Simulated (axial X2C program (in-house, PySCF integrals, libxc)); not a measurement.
# TeIn: relativistic diatomic calculation

System: TeIn, single determinant with M_S = 1/2 and |Λ| = 1.
Method: HF, spin-free X2C-1e, Te dyall-cv3z, In dyall-cv3z (cores contracted) (axial X2C program (in-house, PySCF integrals, libxc)).

### Input file
```
{"zs": [52, 49], "q": 0, "bas": ["dyall-cv3z", "dyall-cv3z"], "levels": ["PBE0", "HF", "BP86"], "cc": true, "r0": 2.64, "thr": -1.0, "nmax": 90, "npts": 10, "nst": 2, "ntry": 6}
```

The line is the task of a batch: nuclear charges, charge, bases, the levels to run, a first guess of the distance and further settings. This report covers HF without spin-orbit coupling. The log is that of the reference distance 2.852 Å.

Hardware: 1 thread of Arm Neoverse N1, 98 GiB of memory available, shared host.

Launched within a batch (the task file carries these settings):
```bash
python <driver script> task.json out
```

### Log
```
spin-free X2C-1e  HF
basis functions 253  fitting functions 1280  grid points 5805
iter        total energy     max residual
   1     -12669.285063436     3.44e-01
   2     -12669.321611647     7.34e-03
   3     -12669.322826370     8.34e-03
   4     -12669.322956972     1.87e-03
   5     -12669.322981320     3.19e-04
   6     -12669.322984665     2.79e-04
   7     -12669.322985587     1.15e-04
   8     -12669.322985844     6.22e-05
   9     -12669.322985939     4.07e-05
  10     -12669.322985966     1.18e-05
  11     -12669.322985971     6.06e-06
  12     -12669.322985973     3.70e-06
  13     -12669.322985973     1.85e-06
converged
one-electron -18360.13795349  Coulomb 5551.60431578  exact exchange -333.56057317  xc functional 0.00000000  nuclear repulsion 472.77122490
correlated 9  virtual 309  natural virtual 90  E(MP2) -0.154217963  MP2 remainder -0.004827391
iter   CCSD correlation   residual
   1     -0.167399307   1.25e-01
   2     -0.174277466   4.95e-02
   3     -0.174922168   1.54e-02
   4     -0.174978385   6.35e-03
   5     -0.174991835   2.41e-03
   6     -0.174989049   1.09e-03
   7     -0.174994917   4.02e-04
   8     -0.174996117   1.26e-04
   9     -0.174995741   5.21e-05
  10     -0.174995853   2.21e-05
  11     -0.174995794   8.16e-06
  12     -0.174995845   2.78e-06
  13     -0.174995851   1.12e-06
(T) -0.007454497311384641  T1 0.0200  D1 0.0321  max T2 0.074
```

### The points of the curve

```tsv
R (Å)	E (hartree)	dipole (D; origin at the first atom, positive when the second is positive)	highest filled (eV)	lowest empty (eV)
2.681	−12669.318067	1.78	−7.62	−0.93
2.766	−12669.321599	2.36	−7.64	−0.81
2.852	−12669.322986	2.94	−7.64	−0.70
2.952	−12669.322573	3.62	−7.52	−0.60
3.052	−12669.320567	4.30	−7.35	−0.51
```

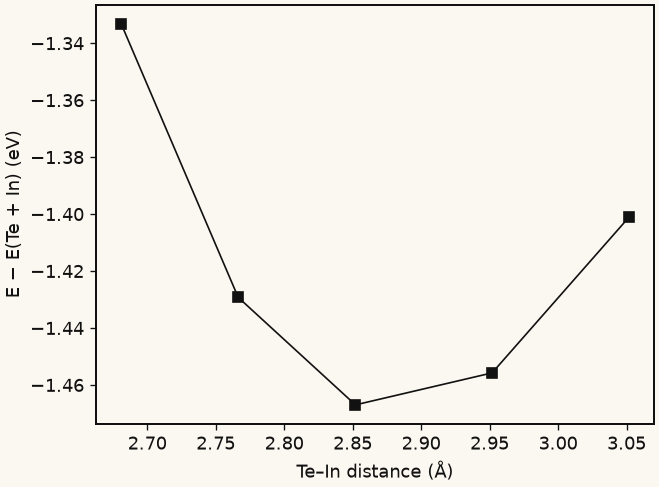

Fig. 1: Energy at 5 bond lengths, for one set of occupations held fixed; the line joins the points. A polynomial of degree 3 through 5 points gives rₑ = 2.879 Å, ωₑ = 156.7 cm⁻¹ and Bₑ = 0.03335 cm⁻¹. The minimum lies 1.47 eV below Te + In, each computed as one determinant at the same level.

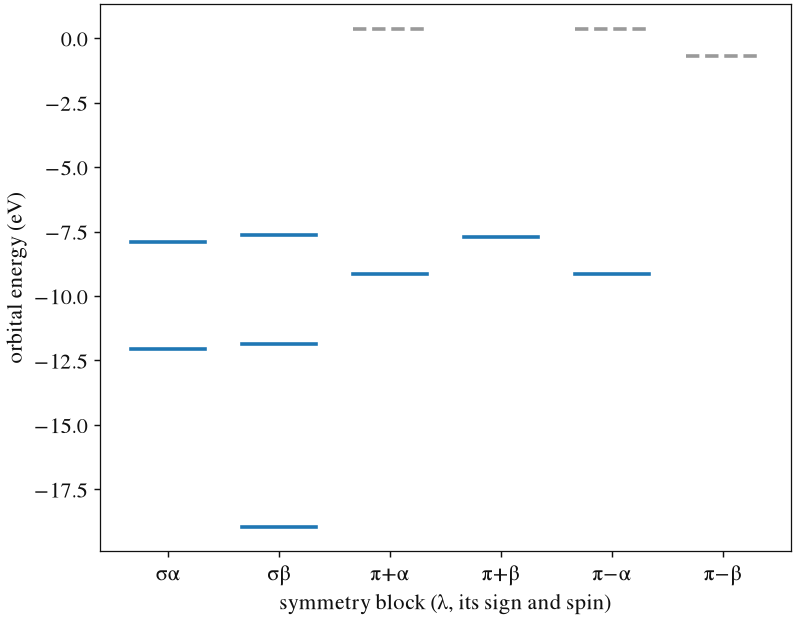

Fig. 2: Orbital energies near the frontier at 2.85 Å, filled (solid) and empty (dashed); a label such as π−α means λ = −1 and α spin. The highest filled orbital (σβ; 46 % Te p, 31 % In p) lies at −7.64 eV, the lowest empty one (π−β; 53 % Te p, 44 % In p) at −0.70 eV.

### Summary

```
                    quantity                 value
                     outcome             converged
              bond length rₑ               2.879 Å
                          ωₑ            156.7 cm⁻¹
       energy at the minimum  −12669.32306 hartree
   depth below the fragments               1.47 eV
largest ⟨S²⟩ along the curve                  0.77
                   wall time                 8.8 s
                 peak memory              0.71 GiB
```

### Notes

Hartree–Fock lacks correlation, so it usually binds too weakly. Caveats: 5 of the 10 points asked for were kept.
